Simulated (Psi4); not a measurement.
**Run report: P3H3 (charge −1), single-point calculation**

- system: P3H3 (cyclo-(PH)3), charge −1, multiplicity 2
- method: revPBE/6-311+G**, UKS (Psi4 1.11)

The geometry is that of the parent species in another charge or spin state. The geometry comes from this level: GFN2-xTB.

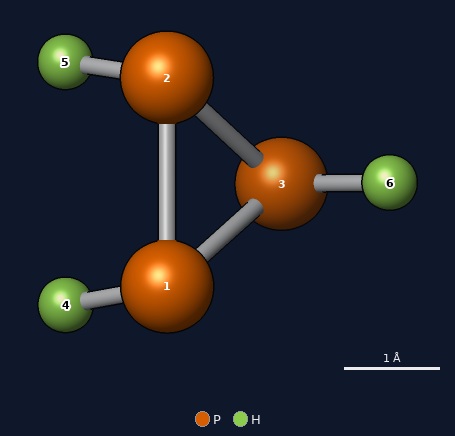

*The structure as given in the input (ball-and-stick view, seen at a tilt; atoms are numbered from 1 in the order of the input).*

## Input (calc.inp)
```
memory 1.6 GB

molecule geom {
  -1 2
  P
  P 1 R2
  P 2 R3 1 A3
  H 1 R4 3 A4 2 D4
  H 2 R5 3 A5 1 D5
  H 3 R6 2 A6 5 D6

  R2 = 2.198902
  R3 = 2.167964
  A3 = 59.52778
  R4 = 1.400902
  A4 = 94.11408
  D4 = 96.12243
  R5 = 1.400894
  A5 = 94.11211
  D5 = -96.11779
  R6 = 1.401139
  A6 = 93.88051
  D6 = 171.59567
  symmetry c1
}

set {
  basis                6-311+G**
  reference            uks
  puream               true
  e_convergence        1e-09
  d_convergence        1e-08
  scf_type             pk
  dft_radial_points    99
  dft_spherical_points 590
  maxiter              200
}

E, wfn = energy('revpbe', return_wfn=True)
oeprop(wfn, 'QUADRUPOLE', 'MAYER_INDICES', 'LOWDIN_CHARGES', title='REVPBE')
print_variables()
```

Hardware: 1 thread of Intel Xeon @ 2.50GHz (Skylake/Cascade Lake), 189 GiB of memory available, shared host.

Run as:
```bash
psi4 calc.inp calc.out -n 1
```

## Log
```
Psi4 1.11 release

   => Loading Basis Set <=

    Name: 6-311+G**
    Role: ORBITAL
    Keyword: BASIS

         ---------------------------------------------------------
                                   SCF
                              UKS Reference
                        1 Threads,   1525 MiB Core
         ---------------------------------------------------------

  ==> Geometry <==

    Molecular point group: c1
    Full point group: C1

    Geometry (in Angstrom), charge = -1, multiplicity = 2:

       Center              X                  Y                   Z               Mass
    ------------   -----------------  -----------------  -----------------  -----------------
         P           -0.014515139037     0.623761440741    -1.099460174320    30.973761998420
         P           -0.014515139037     0.623761440741     1.099441825680    30.973761998420
         P           -0.014515139037    -1.244752836103     0.000022750655    30.973761998420
         H            1.374807212787     0.634804965733    -1.278869920107     1.007825032230
         H            1.374814778007     0.634824919975     1.278729249304     1.007825032230
         H           -1.411328792512    -1.354762446973     0.000005382481     1.007825032230

  Running in c1 symmetry.

  Rotational constants: A =      0.20917  B =      0.20112  C =      0.11009 [cm^-1]
  Rotational constants: A =   6270.80874  B =   6029.45939  C =   3300.32814 [MHz]
  Nuclear repulsion =  199.171741368046042

  Charge       = -1
  Multiplicity = 2
  Electrons    = 49
  Nalpha       = 25
  Nbeta        = 24

  ==> Algorithm <==

  SCF Algorithm Type is PK.
  DIIS enabled.
  MOM disabled.
  Fractional occupation disabled.
  Guess Type is SAD.
  Energy threshold   = 1.00e-09
  Density threshold  = 1.00e-08
  Integral threshold = 1.00e-12

  ==> Primary Basis <==

  Basis Set: 6-311+G**
    Blend: 6-311+G**
    Number of shells: 54
    Number of basis functions: 108
    Number of Cartesian functions: 111
    Spherical Harmonics?: true
    Max angular momentum: 2

  ==> DFT Potential <==

   => LibXC <=

    Version 7.1.2

   => Composite Functional: REVPBE <=

    revPBE GGA Exchange-Correlation Functional

    Deriv               =              1
    GGA                 =           TRUE
    Meta                =          FALSE

    Exchange Hybrid     =          FALSE
    MP2 Hybrid          =          FALSE

   => Exchange Functionals <=

    1.0000   XC_GGA_X_PBE_R

   => Correlation Functionals <=

    1.0000     XC_GGA_C_PBE

   => LibXC Density Thresholds  <==

    XC_GGA_C_PBE:  1.00E-12
    XC_GGA_X_PBE_R:  1.00E-15

   => Molecular Quadrature <=

    Radial Scheme          =       TREUTLER
    Pruning Scheme         =           NONE
    Nuclear Scheme         =       TREUTLER

    Blocking Scheme        =         OCTREE
    BS radius alpha        =              1
    Pruning alpha          =              1
    Radial Points          =             99
    Spherical Points       =            590
    Total Points           =         337634
    Total Blocks           =           2489
    Max Points             =            256
    Max Functions          =            100
    Weights Tolerance      =       1.00E-15

  ==> Integral Setup <==

  Using in-core PK algorithm.
   Calculation information:
      Number of atoms:                   6
      Number of AO shells:              54
      Number of primitives:             93
      Number of atomic orbitals:       111
      Number of basis functions:       108

      Integral cutoff                 1.00e-12
      Number of threads:                 1

  Performing in-core PK
  Using 34650882 doubles for integral storage.
  We computed 944894 shell quartets total.
  Whereas there are 1103355 unique shell quartets.

  ==> DiskJK: Disk-Based J/K Matrices <==

    J tasked:                  Yes
    K tasked:                   No
    wK tasked:                  No
    Memory [MiB]:             1037
    Schwarz Cutoff:          1E-12

  Cached 12.5% of DFT collocation blocks in 0.095 [GiB].

  Minimum eigenvalue in the overlap matrix is 4.7006223292E-04.
  Reciprocal condition number of the overlap matrix is 6.1139131338E-05.
    Using symmetric orthogonalization.

  ==> Pre-Iterations <==

  SCF Guess: Superposition of Atomic Densities via on-the-fly atomic UHF (no occupation information).

   -------------------------
    Irrep   Nso     Nmo
   -------------------------
     A        108     108
   -------------------------
    Total     108     108
   -------------------------

  ==> Iterations <==

                        Total Energy        Delta E     RMS |[F,P]|

   @UKS iter SAD: -1025.59323621992667   -1.02559e+03   0.00000e+00
   @UKS iter   1: -1025.34207602168908    2.51160e-01   8.02979e-03 ADIIS/DIIS
   @UKS iter   2: -1024.49173493140574    8.50341e-01   1.20960e-02 ADIIS/DIIS
   @UKS iter   3: -1025.61436403010475   -1.12263e+00   2.19207e-03 ADIIS/DIIS
   @UKS iter   4: -1025.61625220086739   -1.88817e-03   2.22915e-03 ADIIS/DIIS
   @UKS iter   5: -1025.65657510791357   -4.03229e-02   9.98924e-04 ADIIS/DIIS
   @UKS iter   6: -1025.66634219468824   -9.76709e-03   2.01737e-04 ADIIS/DIIS
   @UKS iter   7: -1025.66681329321295   -4.71099e-04   8.44085e-05 DIIS
   @UKS iter   8: -1025.66688640615439   -7.31129e-05   4.80801e-05 DIIS
   @UKS iter   9: -1025.66690874965843   -2.23435e-05   1.82024e-05 DIIS
   @UKS iter  10: -1025.66691214548200   -3.39582e-06   4.91027e-06 DIIS
   @UKS iter  11: -1025.66691234703467   -2.01553e-07   3.25580e-06 DIIS
   @UKS iter  12: -1025.66691242304637   -7.60117e-08   2.07274e-06 DIIS
   @UKS iter  13: -1025.66691247251697   -4.94706e-08   4.23973e-07 DIIS
   @UKS iter  14: -1025.66691247615950   -3.64253e-09   1.56361e-07 DIIS
   @UKS iter  15: -1025.66691247680501   -6.45514e-10   3.98182e-08 DIIS
   @UKS iter  16: -1025.66691247694189   -1.36879e-10   2.06273e-08 DIIS
   @UKS iter  17: -1025.66691247698782   -4.59295e-11   1.22094e-08 DIIS
   @UKS iter  18: -1025.66691247699555   -7.73070e-12   9.01684e-09 DIIS
  Energy and wave function converged.

  ==> Post-Iterations <==

   Electrons on quadrature grid:
      Nalpha   =   25.0000089637 ; deviation = 8.964e-06
      Nbeta    =   24.0000005971 ; deviation = 5.971e-07
      Ntotal   =   49.0000095607 ; deviation = 9.561e-06

   @Spin Contamination Metric:   4.165803867E-04
   @S^2 Expected:                7.500000000E-01
   @S^2 Observed:                7.504165804E-01
   @S   Expected:                5.000000000E-01
   @S   Observed:                5.000000000E-01

    Orbital Energies [Eh]
    ---------------------

    Alpha Occupied:

       1A    -76.173881     2A    -76.159159     3A    -76.159155
       4A     -6.176525     5A     -6.162826     6A     -6.162819
       7A     -4.388234     8A     -4.385905     9A     -4.384363
      10A     -4.374814    11A     -4.374588    12A     -4.372656
      13A     -4.372543    14A     -4.370287    15A     -4.370196
      16A     -0.546628    17A     -0.375176    18A     -0.368248
      19A     -0.230438    20A     -0.201677    21A     -0.151407
      22A     -0.105324    23A     -0.100235    24A     -0.086434
      25A      0.075045

    Alpha Virtual:

      26A      0.085116    27A      0.091526    28A      0.092115
      29A      0.107331    30A      0.113786    31A      0.134018
      32A      0.138675    33A      0.144961    34A      0.146324
      35A      0.150348    36A      0.152489    37A      0.180283
      38A      0.183198    39A      0.186658    40A      0.204962
      41A      0.242636    42A      0.257226    43A      0.314689
      44A      0.362781    45A      0.363687    46A      0.388428
      47A      0.390406    48A      0.391222    49A      0.408169
      50A      0.411849    51A      0.457239    52A      0.475950
      53A      0.530566    54A      0.560513    55A      0.577655
      56A      0.633186    57A      0.645129    58A      0.657696
      59A      0.702000    60A      0.705215    61A      0.777926
      62A      0.793912    63A      0.819946    64A      0.834086
      65A      0.857697    66A      0.860320    67A      0.925230
      68A      0.978981    69A      0.984699    70A      1.135123
      71A      1.147412    72A      1.150442    73A      1.478995
      74A      1.492492    75A      1.511807    76A      1.522578
      77A      1.542921    78A      1.566479    79A      1.595414
      80A      1.698813    81A      1.699019    82A      1.739553
      83A      1.761510    84A      1.849430    85A      1.863926
      86A      1.936302    87A      1.980751    88A      2.133868
      89A      2.173136    90A      2.198446    91A      2.711729
      92A      2.715026    93A      2.728073    94A      6.799319
      95A      6.941477    96A      6.946032    97A     13.812078
      98A     13.818240    99A     13.822643   100A     13.842296
     101A     13.863320   102A     13.874220   103A     13.895997
     104A     13.911677   105A     14.033358   106A    162.317957
     107A    162.475812   108A    162.480312

    Beta Occupied:

       1A    -76.173931     2A    -76.158561     3A    -76.158557
       4A     -6.176573     5A     -6.162192     6A     -6.162184
       7A     -4.388305     8A     -4.385964     9A     -4.384427
      10A     -4.373812    11A     -4.373626    12A     -4.371993
      13A     -4.371862    14A     -4.369578    15A     -4.369466
      16A     -0.543229    17A     -0.373544    18A     -0.364680
      19A     -0.227727    20A     -0.200379    21A     -0.149145
      22A     -0.100798    23A     -0.098361    24A     -0.083780

    Beta Virtual:

      25A      0.089278    26A      0.092765    27A      0.095486
      28A      0.096900    29A      0.115482    30A      0.124881
      31A      0.148688    32A      0.151721    33A      0.153595
      34A      0.157281    35A      0.159080    36A      0.163168
      37A      0.190878    38A      0.195835    39A      0.200403
      40A      0.212415    41A      0.248509    42A      0.265351
      43A      0.322752    44A      0.370958    45A      0.373770
      46A      0.392236    47A      0.394518    48A      0.399692
      49A      0.415512    50A      0.419228    51A      0.466565
      52A      0.479430    53A      0.532669    54A      0.564449
      55A      0.581520    56A      0.635636    57A      0.647053
      58A      0.660758    59A      0.706145    60A      0.709582
      61A      0.781057    62A      0.796320    63A      0.824231
      64A      0.837282    65A      0.859891    66A      0.864891
      67A      0.927481    68A      0.983447    69A      0.987078
      70A      1.142710    71A      1.150500    72A      1.154538
      73A      1.479400    74A      1.493008    75A      1.514401
      76A      1.523298    77A      1.543712    78A      1.567168
      79A      1.598767    80A      1.701130    81A      1.702409
      82A      1.742565    83A      1.762580    84A      1.853203
      85A      1.866487    86A      1.937720    87A      1.984514
      88A      2.134519    89A      2.173606    90A      2.199895
      91A      2.712350    92A      2.716063    93A      2.728918
      94A      6.800182    95A      6.943188    96A      6.946706
      97A     13.812868    98A     13.818853    99A     13.823335
     100A     13.843325   101A     13.863795   102A     13.875152
     103A     13.896842   104A     13.913095   105A     14.034727
     106A    162.318400   107A    162.476581   108A    162.480572

    Final Occupation by Irrep:
              A
    DOCC [    24 ]
    SOCC [     1 ]
    NA   [    25 ]
    NB   [    24 ]

  @UKS Final Energy: -1025.66691247699555

   => Energetics <=

    Nuclear Repulsion Energy =            199.1717413680460425
    One-Electron Energy =               -1822.2087736314799713
    Two-Electron Energy =                 668.2194169035644791
    DFT Exchange-Correlation Energy =     -70.8492971171261843
    Empirical Dispersion Energy =           0.0000000000000000
    VV10 Nonlocal Energy =                  0.0000000000000000
    Total Energy =                      -1025.6669124769955488

  UHF NO Occupations:
  HONO-2 :   23  A 1.9999704
  HONO-1 :   24  A 1.9998790
  HONO-0 :   25  A 1.0000000
  LUNO+0 :   26  A 0.0001210
  LUNO+1 :   27  A 0.0000296
  LUNO+2 :   28  A 0.0000145
  LUNO+3 :   29  A 0.0000138

Computation Completed

Properties will be evaluated at   0.000000,   0.000000,   0.000000 [a0]

Properties computed using the SCF density matrix

 Multipole Moments:

 ------------------------------------------------------------------------------------
     Multipole            Electronic (a.u.)      Nuclear  (a.u.)        Total (a.u.)
 ------------------------------------------------------------------------------------

 L = 1.  Multiply by 2.5417464519 to convert [e a0] to [Debye]
 Dipole X            :         -1.3429259            1.2946739           -0.0482520
 Dipole Y            :         -0.1711923           -0.0823578           -0.2535501
 Dipole Z            :          0.0002309           -0.0001309            0.0001000
 Magnitude           :                                                    0.2581006

 ------------------------------------------------------------------------------------

	total time  =         76 seconds =       1.27 minutes

Properties will be evaluated at   0.000000,   0.000000,   0.000000 [a0]

Properties computed using the REVPBE density matrix

 Multipole Moments:

 ------------------------------------------------------------------------------------
     Multipole            Electronic (a.u.)      Nuclear  (a.u.)        Total (a.u.)
 ------------------------------------------------------------------------------------

 L = 1.  Multiply by 2.5417464519 to convert [e a0] to [Debye]
 Dipole X            :         -1.3429259            1.2946739           -0.0482520
 Dipole Y            :         -0.1711923           -0.0823578           -0.2535501
 Dipole Z            :          0.0002309           -0.0001309            0.0001000
 Magnitude           :                                                    0.2581006

 L = 2.  Multiply by 1.3450342976 to convert [e a0^2] to [Debye ang]
 Quadrupole XX       :        -57.6702095           20.6462560          -37.0239535
 Quadrupole XY       :        -11.1157327           13.0590743            1.9433416
 Quadrupole XZ       :          0.0010381           -0.0006866            0.0003515
 Quadrupole YY       :       -177.5524591          134.1108244          -43.4416347
 Quadrupole YZ       :          0.0044051           -0.0023838            0.0020213
 Quadrupole ZZ       :       -211.0379444          141.1800190          -69.8579254
 Traceless XX        :         91.0833281          -77.9994438           13.0838844
 Traceless YY        :        -28.7989214           35.4651246            6.6662032
 Traceless ZZ        :        -62.2844067           42.5343192          -19.7500875

 ------------------------------------------------------------------------------------
  Lowdin Charges: (a.u.)
   Center  Symbol    Alpha    Beta     Spin     Total
       1     P     7.85597  7.45123  0.40474 -0.30720
       2     P     7.85596  7.45123  0.40473 -0.30719
       3     P     7.66834  7.48632  0.18202 -0.15467
       4     H     0.54085  0.53641  0.00444 -0.07726
       5     H     0.54085  0.53641  0.00444 -0.07726
       6     H     0.53803  0.53839 -0.00036 -0.07642

  Total alpha = 25.00000, Total beta = 24.00000, Total charge = -1.00000

  Mayer Bond Indices:

  Total Bond Index:
  Irrep: 1 Size: 6 x 6

                 1                   2                   3                   4                   5

    1     0.00000000000000     0.94691364967295     1.11852581331118     0.94249231330146    -0.01453234278446
    2     0.94691364967295     0.00000000000000     1.11878793579102    -0.01450561325565     0.94250483054504
    3     1.11852581331118     1.11878793579102     0.00000000000000     0.01254482952267     0.01252538376792
    4     0.94249231330146    -0.01450561325565     0.01254482952267     0.00000000000000     0.00268194105277
    5    -0.01453234278446     0.94250483054504     0.01252538376792     0.00268194105277     0.00000000000000
    6     0.00432419276699     0.00432469572255     0.88427956891484     0.01061881233019     0.01062059044054

                 6

    1     0.00432419276699
    2     0.00432469572255
    3     0.88427956891484
    4     0.01061881233019
    5     0.01062059044054
    6     0.00000000000000

  Alpha Contribution:
  Irrep: 1 Size: 6 x 6

                 1                   2                   3                   4                   5

    1     0.00000000000000     0.54824775524627     0.64977973650748     0.49103127572004    -0.01531599176191
    2     0.54824775524627     0.00000000000000     0.65004823460835    -0.01528257421213     0.49105060536372
    3     0.64977973650748     0.65004823460835     0.00000000000000     0.01043743012418     0.01041792498017
    4     0.49103127572004    -0.01528257421213     0.01043743012418     0.00000000000000     0.00136788915182
    5    -0.01531599176191     0.49105060536372     0.01041792498017     0.00136788915182     0.00000000000000
    6     0.00223016700336     0.00222950367343     0.44218531033181     0.00537304677090     0.00537396271684

                 6

    1     0.00223016700336
    2     0.00222950367343
    3     0.44218531033181
    4     0.00537304677090
    5     0.00537396271684
    6     0.00000000000000

  Beta Contribution:
  Irrep: 1 Size: 6 x 6

                 1                   2                   3                   4                   5

    1     0.00000000000000     0.39866589442668     0.46874607680370     0.45146103758141     0.00078364897745
    2     0.39866589442668     0.00000000000000     0.46873970118268     0.00077696095647     0.45145422518131
    3     0.46874607680370     0.46873970118268     0.00000000000000     0.00210739939849     0.00210745878775
    4     0.45146103758141     0.00077696095647     0.00210739939849     0.00000000000000     0.00131405190095
    5     0.00078364897745     0.45145422518131     0.00210745878775     0.00131405190095     0.00000000000000
    6     0.00209402576363     0.00209519204912     0.44209425858304     0.00524576555930     0.00524662772370

                 6

    1     0.00209402576363
    2     0.00209519204912
    3     0.44209425858304
    4     0.00524576555930
    5     0.00524662772370
    6     0.00000000000000

  Atomic Valences:

 #  #
 Irrep: 1
      1:    2.997723626268113
      2:    2.998025498475910
      3:    3.146663531307639
      4:    0.953832282951440
      5:    0.953800403021811
      6:    0.914167860175117

  Variable Map:
  ----------------------------------------------------------------------------
  "CURRENT ENERGY"              =>   -1025.666912476996
  "CURRENT REFERENCE ENERGY"    =>   -1025.666912476996
  "DD SOLVATION ENERGY"         =>       0.000000000000
  "DFT FUNCTIONAL TOTAL ENERGY" =>   -1025.666912476996
  "DFT TOTAL ENERGY"            =>   -1025.666912476996
  "DFT VV10 ENERGY"             =>       0.000000000000
  "DFT XC ENERGY"               =>     -70.849297117126
  "GRID ELECTRONS ALPHA"        =>      25.000008963675
  "GRID ELECTRONS BETA"         =>      24.000000597054
  "GRID ELECTRONS TOTAL"        =>      49.000009560729
  "NUCLEAR REPULSION ENERGY"    =>     199.171741368046
  "ONE-ELECTRON ENERGY"         =>   -1822.208773631480
  "PCM POLARIZATION ENERGY"     =>       0.000000000000
  "PE ENERGY"                   =>       0.000000000000
  "SCF ITERATION ENERGY"        =>   -1025.666912476996
  "SCF ITERATIONS"              =>      18.000000000000
  "SCF TOTAL ENERGY"            =>   -1025.666912476996
  "TWO-ELECTRON ENERGY"         =>     668.219416903564
  "XC GRID RADIAL POINTS"       =>      99.000000000000
  "XC GRID SPHERICAL POINTS"    =>     590.000000000000
  "XC GRID TOTAL POINTS"        =>  337634.000000000000

  Array Variable Map:
  ----------------------------------------------------------------------------
  "CURRENT DIPOLE"              =>      -0.048252008656 ... 0.000099974244 1 by 3
  "REVPBE DIPOLE"               =>      -0.048252008656 ... 0.000099974244 1 by 3
  "REVPBE QUADRUPOLE"           =>     -37.023953496222 ... -69.857925355281 1 by 6
  "SCF DIPOLE"                  =>      -0.048252008656 ... 0.000099974244 1 by 3
  "SCF TOTAL ENERGIES"          =>   -1025.593236219927 ... -1025.666912476996 1 by 19

    Psi4 run time: 0:01:16.45
```

## Key numbers

```json
{"quantity": "outcome", "value": "converged"}
{"quantity": "total energy", "value": "−1025.666912 hartree"}
{"quantity": "basis functions", "value": "108"}
{"quantity": "⟨S²⟩", "value": "0.750"}
{"quantity": "wall time", "value": "79 s"}
{"quantity": "peak memory", "value": "0.59 GiB"}
```

## Remarks

The record of the run, not the program, notes: unbound anion.
